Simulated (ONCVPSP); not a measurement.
## Pseudopotential generation, with input and output: Zr

System: zirconium (Zr, Z = 40), core [Ar] 3d10, reference valence 4s2 4p6 4d2 5s1 (an ion of charge +1), valence charge 12.
Method: ONCV potential, LDA (Perdew-Wang 92), non-relativistic, made with ONCVPSP 4.0.1.

**Outcome**

| quantity | value |
| --- | --- |
| outcome | ended with an error |
| hardware | 1 CPU thread, shared host |

**What went wrong**

The generator stopped with the message “ERROR pspot: first pseudo wave function has node, program will stop”. In words: the optimised pseudo-wave of the first projector has a node, so the radial equation cannot be inverted for a potential. It was at work on the s channel when it stopped.

**Input**
```
# ATOM AND REFERENCE CONFIGURATION
# atsym  z   nc   nv     iexc    psfile
  Zr 40.00    6    4  -001012      upf
#
#   n    l    f
    1    0    2.00
    2    0    2.00
    2    1    6.00
    3    0    2.00
    3    1    6.00
    3    2   10.00
    4    0    2.00
    4    1    6.00
    4    2    2.00
    5    0    1.00
#
# PSEUDOPOTENTIAL AND OPTIMIZATION
# lmax
    3
#
#   l,   rc,      ep,       ncon, nbas, qcut
    0    1.65    0.00    4    8    9.30
    1    1.95    0.00    4    9    6.30
    2    2.80    0.00    4    9    4.40
    3    2.15    0.42    4    9    5.10
#
# LOCAL POTENTIAL
# lloc, lpopt,  rc(5),   dvloc0
    4    5    1.25   -1.00
#
# VANDERBILT-KLEINMAN-BYLANDER PROJECTORs
# l, nproj, debl
    0    2    1.00
    1    2    3.70
    2    1    2.40
    3    2    0.90
#
# MODEL CORE CHARGE
# icmod, fcfact, rcfact
    1    0.40    0.00
#
# LOG DERIVATIVE ANALYSIS
# epsh1, epsh2, depsh
   -4.00    5.00    0.02
#
# OUTPUT GRID
# rlmax, drl
    6.00    0.01
#
# TEST CONFIGURATIONS
# ncnf
    4
# nvcnf
#   n    l    f
    4
    4    0    2.00
    4    1    6.00
    4    2    2.00
    5    0    2.00
#
    4
    4    0    2.00
    4    1    6.00
    4    2    2.00
    5    0    0.00
#
    4
    4    0    2.00
    4    1    6.00
    4    2    1.00
    5    0    0.00
#
    4
    4    0    2.00
    4    1    6.00
    4    2    2.50
    5    0    1.50
#
```

The log's header says scalar-relativistic, as this program prints it for non-relativistic runs too.

Command:
```bash
oncvpspnr.x < Zr.dat > Zr.out
```

**The program's output (extracts)**
```
ONCVPSP  (Optimized Norm-Conservinng Vanderbilt PSeudopotential)
scalar-relativistic version 4.0.1

#   n    l    f        energy (Ha)
    1    0    2.00    -6.3953957E+02
    2    0    2.00    -8.7482903E+01
    2    1    6.00    -8.0256141E+01
    3    0    2.00    -1.4476424E+01
    3    1    6.00    -1.1760408E+01
    3    2   10.00    -6.7904959E+00
    4    0    2.00    -2.1643264E+00
    4    1    6.00    -1.4317304E+00
    4    2    2.00    -3.8596670E-01
    5    0    1.00    -3.6530888E-01

Reference configufation results
  iterations    22
  all-electron total energy (Ha)   -3.53645823D+03

Begin loop to  construct optimized pseudo wave functions
and semi-local pseudopoentials for all angular momenta

Calculating optimized projector #   1

 for l=   0

    Fraction of norm inside rc  0.838912
    Optimizing pswf for qcut=   9.29 a_B^-1,  ecut=  43.16 Ha
    Residual kinetic energy error=  1.94D-08 Ha
 ERROR pspot:  first pseudo wave function has node,          program will stop
 ERROR pspot: try changing psp parameters for this l
```

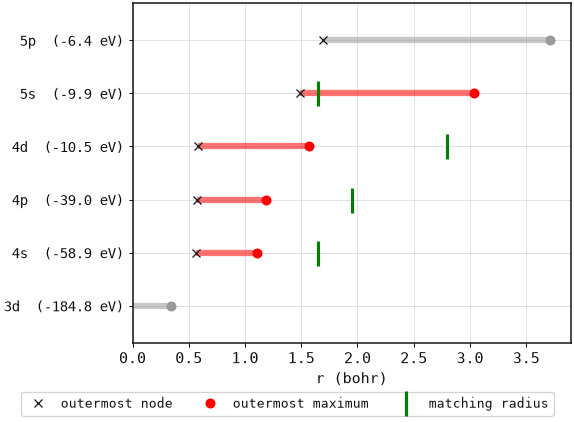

Figure 1. Outer shells of the all-electron reference atom: each bar runs from the outermost node (or the nucleus) to the outermost maximum of u(r); the tick is the radius chosen for the pseudo-wave. Shells without a tick have no pseudo-wave of their own. Levels, nodes and maxima are from ld1.x, non-relativistic.

- Radii against the shells: 4s: 1.65 bohr, outside the maximum; 4p: 1.95 bohr, outside the maximum; 4d: 2.80 bohr, outside the maximum; 5s: 1.65 bohr, between node and maximum.

The ONCVPSP run behind this lasted 0.12 s of wall time on one thread (processor not recorded).
